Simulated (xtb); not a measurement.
## C3H3F3: frequency calculation

- system: C3H3F3, SMILES FCC=C(F)F
- method: GFN2-xTB (xtb 6.7.1 later snapshot)

The geometry was optimised with GFN2-xTB.

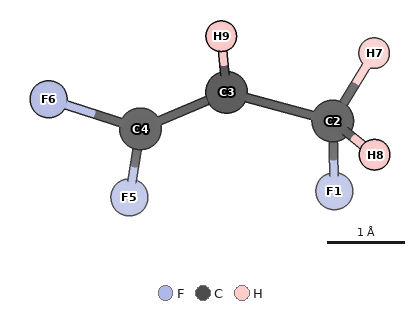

Fig. 1: The structure as given in the input (ball-and-stick view, seen at a tilt; atoms are numbered from 1 in the order of the input). Bond lengths as drawn: C–C 1.32 to 1.50 Å, C–F 1.32 to 1.36 Å and C–H 1.08 to 1.10 Å.

The input (struc.xyz)
```
9

F     -1.037825    -1.173155    -0.980446
C     -0.827227    -0.791987     0.312352
C      0.207210     0.279778     0.441875
C      0.870962     0.852772    -0.543249
F      0.768280     0.609310    -1.834668
F      1.779735     1.803326    -0.343377
H     -0.516515    -1.688161     0.865138
H     -1.790429    -0.440050     0.704593
H      0.419810     0.605666     1.446782
```

Launched with:
```bash
xtb struc.xyz --ptb --raman --hess -c 0 -P 1 > struc.out 2> xtb.err
```

Log
```
* xtb version 6.7.1
   ID    Z sym.   atoms
    1    9 F      1, 5, 6
    2    6 C      2-4
    3    1 H      7-9

           -------------------------------------------------
          |                Calculation Setup                |
           -------------------------------------------------

          program call               : xtb struc.xyz --ptb --raman --hess -c 0 -P 1
          coordinate file            : struc.xyz
          omp threads                :                     1

           -------------------------------------------------
          |                 G F N 2 - x T B                 |
           -------------------------------------------------

      * Hamiltonian:
        H0-scaling (s, p, d)           1.850000    2.230000    2.230000
        zeta-weighting                 0.500000
      * Dispersion:
        s8                             2.700000
        a1                             0.520000
        a2                             5.000000
        s9                             5.000000
      * Repulsion:
        kExp                           1.500000    1.000000
        rExp                           1.000000
      * Coulomb:
        alpha                          2.000000
        third order                    shell-resolved
        anisotropic                    true
        a3                             3.000000
        a5                             4.000000
        cn-shift                       1.200000
        cn-exp                         4.000000
        max-rad                        5.000000

          ...................................................
          :                      SETUP                      :
          :.................................................:
          :  # basis functions                  27          :
          :  # atomic orbitals                  27          :
          :  # shells                           15          :
          :  # electrons                        36          :
          :  max. iterations                   250          :
          :  Hamiltonian                  GFN2-xTB          :
          :  restarted?                      false          :
          :  GBSA solvation                  false          :
          :  PC potential                    false          :
          :  electronic temp.          300.0000000     K    :
          :  accuracy                    1.0000000          :
          :  -> integral cutoff          0.2500000E+02      :
          :  -> integral neglect         0.1000000E-07      :
          :  -> SCF convergence          0.1000000E-05 Eh   :
          :  -> wf. convergence          0.1000000E-03 e    :
          :  Broyden damping             0.4000000          :
          :  net charge                          0          :
          :  unpaired electrons                  0          :
          ...................................................

 iter      E             dE          RMSdq      gap      omega  full diag
   1    -22.2138491 -0.222138E+02  0.491E+00    5.58       0.0  T
   2    -22.2488588 -0.350097E-01  0.321E+00    5.14       1.0  T
   3    -22.2604239 -0.115651E-01  0.172E+00    5.23       1.0  T
   4    -22.2678773 -0.745345E-02  0.544E-01    5.16       1.0  T
   5    -22.2686936 -0.816216E-03  0.970E-02    5.17       1.0  T
   6    -22.2686987 -0.515988E-05  0.310E-02    5.17       1.1  T
   7    -22.2686996 -0.885148E-06  0.136E-02    5.18       2.4  T
   8    -22.2686997 -0.117138E-06  0.205E-03    5.18      16.3  T
   9    -22.2686997 -0.137645E-07  0.831E-04    5.18      40.1  T
  10    -22.2686997 -0.643016E-09  0.115E-04    5.18     290.2  T

   *** convergence criteria satisfied after 10 iterations ***

         #    Occupation            Energy/Eh            Energy/eV
      -------------------------------------------------------------
         1        2.0000           -0.8651594             -23.5422
       ...           ...                  ...                  ...
        12        2.0000           -0.5364419             -14.5973
        13        2.0000           -0.5343867             -14.5414
        14        2.0000           -0.5254334             -14.2978
        15        2.0000           -0.5138838             -13.9835
        16        2.0000           -0.4829803             -13.1426
        17        2.0000           -0.4782234             -13.0131
        18        2.0000           -0.4370518             -11.8928 (HOMO)
        19                         -0.2467915              -6.7155 (LUMO)
        20                          0.0052140               0.1419
        21                          0.0294517               0.8014
        22                          0.0580466               1.5795
        23                          0.1228974               3.3442
       ...                                ...                  ...
        27                          0.6057728              16.4839
      -------------------------------------------------------------
                  HL-Gap            0.1902603 Eh            5.1772 eV
             Fermi-level           -0.3419217 Eh           -9.3042 eV

 SCC (total)                   0 d,  0 h,  0 min,  0.004 sec
 SCC setup                      ...        0 min,  0.000 sec (  1.625%)
 Dispersion                     ...        0 min,  0.000 sec (  0.962%)
 classical contributions        ...        0 min,  0.000 sec (  0.178%)
 integral evaluation            ...        0 min,  0.001 sec ( 12.911%)
 iterations                     ...        0 min,  0.002 sec ( 55.992%)
 molecular gradient             ...        0 min,  0.001 sec ( 25.164%)
 printout                       ...        0 min,  0.000 sec (  2.843%)

         :::::::::::::::::::::::::::::::::::::::::::::::::::::
         ::                     SUMMARY                     ::
         :::::::::::::::::::::::::::::::::::::::::::::::::::::
         :: total energy             -22.115667798368 Eh    ::
         :: gradient norm              0.000022657096 Eh/a0 ::
         :: HOMO-LUMO gap              5.177247547987 eV    ::
         ::.................................................::
         :: SCC energy               -22.268698336115 Eh    ::
         :: -> isotropic ES            0.035592091969 Eh    ::
         :: -> anisotropic ES          0.001635237178 Eh    ::
         :: -> anisotropic XC         -0.011215624649 Eh    ::
         :: -> dispersion             -0.003914972220 Eh    ::
         :: repulsion energy           0.153030537747 Eh    ::
         :: add. restraining           0.000000000000 Eh    ::
         :: total charge              -0.000000000000 e     ::
         :::::::::::::::::::::::::::::::::::::::::::::::::::::

           -------------------------------------------------
          |                Numerical Hessian                |
           -------------------------------------------------
step length          :   0.00500
SCC accuracy         :   0.30000
Hessian scale factor :   1.00000
frozen atoms in %    :   0.00000    0
RMS gradient         :   0.00002
estimated CPU  time      0.00 min
Hessian matrix computed using GFN2-xTB.

           -------------------------------------------------
          |                      P T B                      |
           -------------------------------------------------

                              @@@ @

Calculating vibrational intensities using PTB ...
estimated CPU  time      0.03 min
... done.

writing file <hessian>, containing the non-mass-weighted Hessian matrix in atomic units (Eₕ/Bohr²).

 projected vibrational frequencies (cm⁻¹)
eigval :       -0.00    -0.00    -0.00     0.00     0.00     0.00
eigval :       42.26   147.94   238.41   320.32   457.70   515.03
eigval :      666.03   783.92   868.26   970.90   987.77  1119.00
eigval :     1157.17  1200.92  1266.64  1316.07  1423.46  1788.07
eigval :     2902.17  2920.12  3121.74
           -------------------------------------------------
          |                Property Printout                |
           -------------------------------------------------

    * Orbital Energies and Occupations

         #    Occupation            Energy/Eh            Energy/eV
      -------------------------------------------------------------
         1        2.0000           -0.8651598             -23.5422
       ...           ...                  ...                  ...
         6        2.0000           -0.6220536             -16.9269
         7        2.0000           -0.6042244             -16.4418
         8        2.0000           -0.5940305             -16.1644
         9        2.0000           -0.5786225             -15.7451
        10        2.0000           -0.5665929             -15.4178
        11        2.0000           -0.5627662             -15.3136
        12        2.0000           -0.5364416             -14.5973
        13        2.0000           -0.5343867             -14.5414
        14        2.0000           -0.5254336             -14.2978
        15        2.0000           -0.5138835             -13.9835
        16        2.0000           -0.4829795             -13.1425
        17        2.0000           -0.4782226             -13.0131
        18        2.0000           -0.4370521             -11.8928 (HOMO)
        19                         -0.2467922              -6.7156 (LUMO)
        20                          0.0052133               0.1419
        21                          0.0294517               0.8014
        22                          0.0580462               1.5795
        23                          0.1228969               3.3442
        24                          0.1692019               4.6042
        25                          0.1720129               4.6807
        26                          0.3463585               9.4249
        27                          0.6057721              16.4839
      -------------------------------------------------------------
                  HL-Gap            0.1902599 Eh            5.1772 eV
             Fermi-level           -0.3419221 Eh           -9.3042 eV

     #   Z          covCN         q      C6AA      α(0)
     1   9          0.784    -0.236    11.614     4.026
     2   6          3.611     0.117    19.150     6.319
     3   6          2.889    -0.096    30.413     9.041
     4   6          2.552     0.329    21.466     7.573
     5   9          0.788    -0.164    10.870     3.894
     6   9          0.789    -0.190    11.132     3.941
     7   1          0.924     0.075     2.030     2.228
     8   1          0.923     0.075     2.030     2.228
     9   1          0.926     0.090     1.879     2.144

 Mol. C6AA /au·bohr⁶  :        814.917372
 Mol. C8AA /au·bohr⁸  :      17764.354301
 Mol. α(0) /au        :         41.394393

Wiberg/Mayer (AO) data.
largest (>0.10) Wiberg bond orders for each atom

 ---------------------------------------------------------------------------
     #   Z sym  total        # sym  WBO       # sym  WBO       # sym  WBO
 ---------------------------------------------------------------------------
     1   9      1.015 --     2      0.952
     2   6      3.910 --     3      1.021     7      0.953     8      0.953
                             1      0.952
     3   6      3.977 --     4      1.788     2      1.021     9      0.957
     4   6      3.827 --     3      1.788     5      1.002     6      0.976
     5   9      1.170 --     4      1.002
     6   9      1.134 --     4      0.976
     7   1      0.994 --     2      0.953
     8   1      0.994 --     2      0.953
     9   1      0.992 --     3      0.957
 ---------------------------------------------------------------------------

Topologies differ in total number of bonds
Writing topology from bond orders to xtbtopo.mol

molecular dipole:
                 x           y           z       tot (Debye)
 q only:       -0.348      -0.207       1.249
   full:       -0.372      -0.209       1.429       3.790
molecular quadrupole (traceless):
                xx          xy          yy          xz          yz          zz
 q only:        0.295      -2.737      -0.167      -0.864      -1.167      -0.128
  q+dip:        1.036      -3.967       0.214      -1.912      -2.597      -1.250
   full:        0.933      -4.079       0.223      -1.418      -2.069      -1.156

           -------------------------------------------------
          |               Frequency Printout                |
           -------------------------------------------------
 projected vibrational frequencies (cm⁻¹)
eigval :       -0.00    -0.00    -0.00     0.00     0.00     0.00
eigval :       42.26   147.94   238.41   320.32   457.70   515.03
eigval :      666.03   783.92   868.26   970.90   987.77  1119.00
eigval :     1157.17  1200.92  1266.64  1316.07  1423.46  1788.07
eigval :     2902.17  2920.12  3121.74
 reduced masses (amu)
    1:      7.30    2:      6.97    3:     10.39    4:     12.48    5:     11.05    6:      7.24
    7:      4.34    8:     14.48    9:      2.99   10:     12.98   11:     11.21   12:     10.82
   13:      7.78   14:      1.13   15:      7.13   16:      1.69   17:      2.73   18:      2.68
   19:      6.98   20:      1.06   21:      2.14   22:      1.40   23:      1.08   24:     10.07
   25:      1.10   26:      1.05   27:      1.08
 IR intensities (km·mol⁻¹)
    1:      0.93    2:      0.94    3:      1.40    4:      0.29    5:      0.53    6:      0.43
    7:      4.31    8:      0.57    9:      1.67   10:      3.70   11:     15.67   12:     15.17
   13:     20.82   14:     34.86   15:     37.66   16:     18.65   17:     13.66   18:    137.77
   19:    154.55   20:      8.68   21:    102.05   22:     60.50   23:      0.68   24:    248.72
   25:     10.71   26:     44.28   27:      5.13
 Raman intensities (Ä⁴*amu⁻¹)
    1:      0.18    2:      0.70    3:      0.30    4:      0.05    5:      0.23    6:      0.07
    7:      0.15    8:      0.06    9:      0.39   10:      0.94   11:      1.17   12:      9.23
   13:      3.46   14:      2.15   15:     10.34   16:      2.59   17:      5.06   18:      4.33
   19:      1.01   20:      5.55   21:      1.74   22:      6.56   23:     15.87   24:     28.44
   25:     67.11   26:    126.27   27:     68.68
 output can be read by thermo (or use thermo option).
 writing <g98.out> molden fake output.
 recommended (thermochemical) frequency scaling factor: 1.0
           -------------------------------------------------
          |             Thermodynamic Functions             |
           -------------------------------------------------
Molecule has the following symmetry elements: (sigma)
It seems to be the Cs point group

cs  symmetry found (for desy threshold:  0.10E+00) used in thermo

          ...................................................
          :                      SETUP                      :
          :.................................................:
          :  # frequencies                          21      :
          :  # imaginary freq.                       0      :
          :  linear?                             false      :
          :  only rotor calc.                    false      :
          :  symmetry                               cs      :
          :  rotational number                       1      :
          :  scaling factor                  1.0000000      :
          :  rotor cutoff                   50.0000000 cm⁻¹ :
          :  imag. cutoff                  -20.0000000 cm⁻¹ :
          :.................................................:

    mode    ω/cm⁻¹     T·S(HO)/kcal·mol⁻¹    T·S(FR)/kcal·mol⁻¹   T·S(vib)
   ------------------------------------------------------------------------
       1     42.26    -1.53551 ( 33.79%)    -1.10572 ( 66.21%)    -1.25096
       2    147.94    -0.80459 ( 98.71%)    -0.73502 (  1.29%)    -0.80369
       3    238.41    -0.54105 ( 99.81%)    -0.59371 (  0.19%)    -0.54115
   ------------------------------------------------------------------------

   temp. (K)  partition function   enthalpy   heat capacity  entropy
                                   cal/mol     cal/K/mol   cal/K/mol   J/K/mol
 298.15  VIB   27.1                 2076.517     13.248     12.566
         ROT  0.149E+06              888.727      2.981     26.657
         INT  0.405E+07             2965.244     16.229     39.223
         TR   0.288E+26             1481.212      4.968     39.598
         TOT                        4446.4568    21.1965    78.8209   329.7865

       T/K    H(0)-H(T)+PV         H(T)/Eh          T*S/Eh         G(T)/Eh
   ------------------------------------------------------------------------
    298.15    0.708588E-02    0.622492E-01    0.374503E-01    0.247989E-01
   ------------------------------------------------------------------------

         :::::::::::::::::::::::::::::::::::::::::::::::::::::
         ::                  THERMODYNAMIC                  ::
         :::::::::::::::::::::::::::::::::::::::::::::::::::::
         :: total free energy         -22.090868913664 Eh   ::
         ::.................................................::
         :: total energy              -22.115667798449 Eh   ::
         :: zero point energy           0.055163342769 Eh   ::
         :: G(RRHO) w/o ZPVE           -0.030364457984 Eh   ::
         :: G(RRHO) contrib.            0.024798884785 Eh   ::
         :::::::::::::::::::::::::::::::::::::::::::::::::::::

           -------------------------------------------------
          | TOTAL ENERGY              -22.115667798449 Eh   |
          | TOTAL ENTHALPY            -22.053418575693 Eh   |
          | TOTAL FREE ENERGY         -22.090868913664 Eh   |
          | GRADIENT NORM               0.000023180149 Eh/α |
          | HOMO-LUMO GAP               5.177235278729 eV   |
           -------------------------------------------------

------------------------------------------------------------------------
------------------------------------------------------------------------
 total:
 *  cpu-time:     0 d,  0 h,  0 min,  2.129 sec
 * ratio c/w:     1.000 speedup
 SCF:
 *  cpu-time:     0 d,  0 h,  0 min,  0.004 sec
 * ratio c/w:     1.000 speedup
 analytical hessian:
 *  cpu-time:     0 d,  0 h,  0 min,  2.117 sec
 * ratio c/w:     1.000 speedup
```

Standard error
```
normal termination of xtb
```

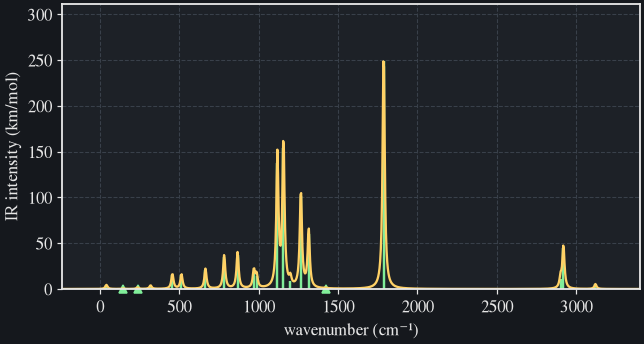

Fig. 2: Harmonic infrared spectrum, unscaled: sticks (degenerate modes added up, dark ones marked on the axis) with a Lorentzian envelope of 16 cm⁻¹ full width, scaled to the tallest stick. 21 modes from 42 to 3122 cm⁻¹, none imaginary. The strongest line is at 1788 cm⁻¹ (249 km/mol).

Summary

| quantity | value |
| --- | --- |
| outcome | converged |
| electrons treated | 36 |
| total energy | −22.115668 hartree |
| dispersion energy | −0.003915 hartree |
| basis functions | 27 |
| HOMO | −11.89 eV |
| LUMO | −6.72 eV |
| zero-point energy | 0.055163 hartree |
| dipole moment | 3.79 D |
| wavenumbers, lowest and highest | 42 and 3122 cm⁻¹ |
| hardware | 1 thread of Arm Neoverse V1, 24 GiB of memory available, shared host |
| wall time | 2.2 s |
| peak memory | 0.076 GiB |
